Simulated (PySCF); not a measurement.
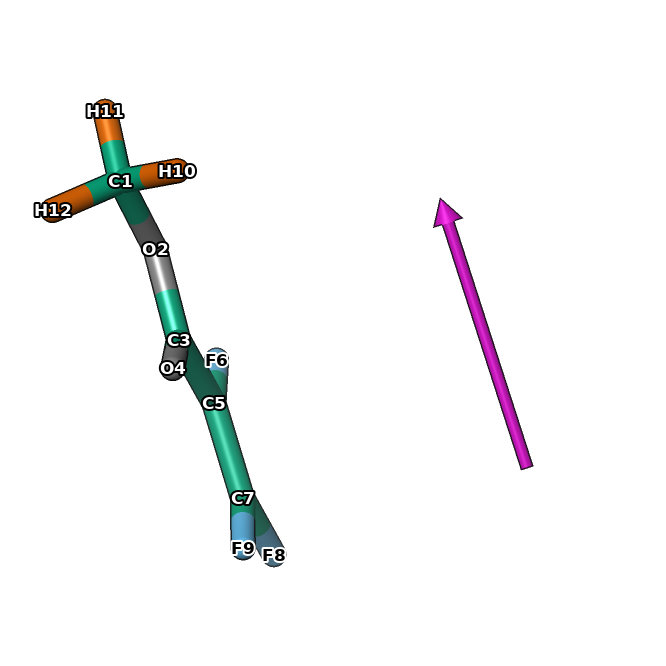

The arrow beside the molecule shows the direction of the dipole moment, from the negative to the positive end (its length means nothing). The geometry was computed by an optimisation with GFN2-xTB. No frequency run is at hand to confirm it as a minimum. Level of theory: PBE0/pcSseg-1, gas phase (PySCF 2.14.0).

Question: Estimate the dipole moment.

Answer: 1.75 D; it points from the side of F8 to the side of H11 (the outermost atoms at the two ends).

Time and hardware: the PBE0/pcSseg-1 NMR shielding run behind this (12 atoms in its input) needed 16 s (wall time) on one thread (processor not recorded).
